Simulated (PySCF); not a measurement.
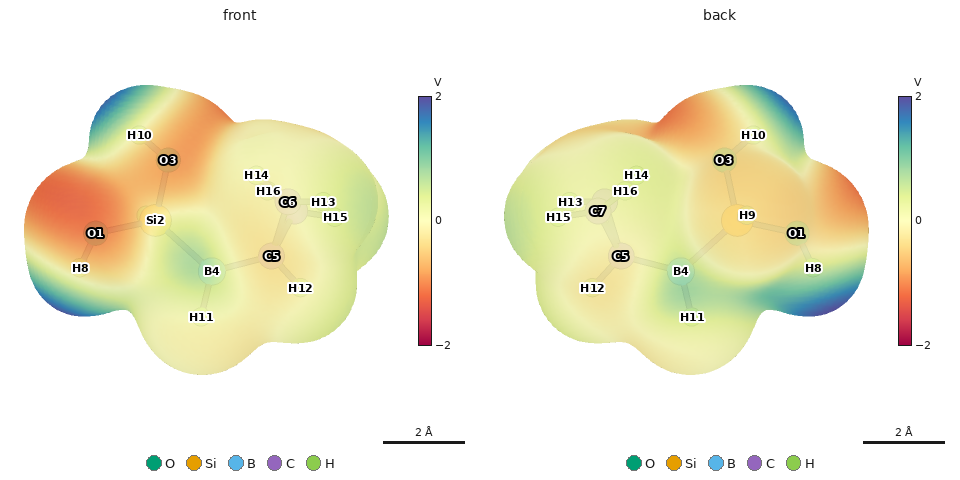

The picture shows: C3H9BO2Si (SMILES O[SiH](O)BC1CC1). The electrostatic potential painted on the density surface at 0.001 e/bohr³, seen from the front and from behind; red is negative and blue positive.

Geometry: GFN2-xTB.

Level of theory: PySCF, PBE0/pcSseg-1, SCF density, gas phase, non-relativistic.

```xyz
16

O     3.0134    0.8632   -0.1958
Si    1.6705   -0.0874   -0.0462
O     1.2746    0.0999    1.5297
B     0.1823    0.3926   -1.2231
C    -1.2893    0.1484   -0.8624
C    -1.7829    0.3697    0.5667
C    -1.6882   -1.0081    0.0503
H     3.4100    0.9943   -1.0499
H     2.1695   -1.4786   -0.2063
H     1.9797    0.1625    2.1696
H     0.4003    0.8380   -2.2917
H    -2.0471    0.3779   -1.6076
H    -2.7557    0.8254    0.6780
H    -1.0556    0.6864    1.2960
H    -2.5932   -1.5399   -0.2036
H    -0.8957   -1.6352    0.4264
```

> Describe the electrostatic potential map.

The most negative region (about −1.2 V) lies over O1, the most positive (about +1.9 V) over H8. O1 is a likely acceptor of a hydrogen bond.

> What dipole moment does the calculation give?

Its dipole moment is 0.82 D.

Cost: the PBE0/pcSseg-1 NMR shielding run behind this (16 atoms in its input) needed 53 s (wall time) on one thread of Arm Neoverse N1, with a peak memory of 0.77 GiB. The host was shared with other jobs, which can slow a run.
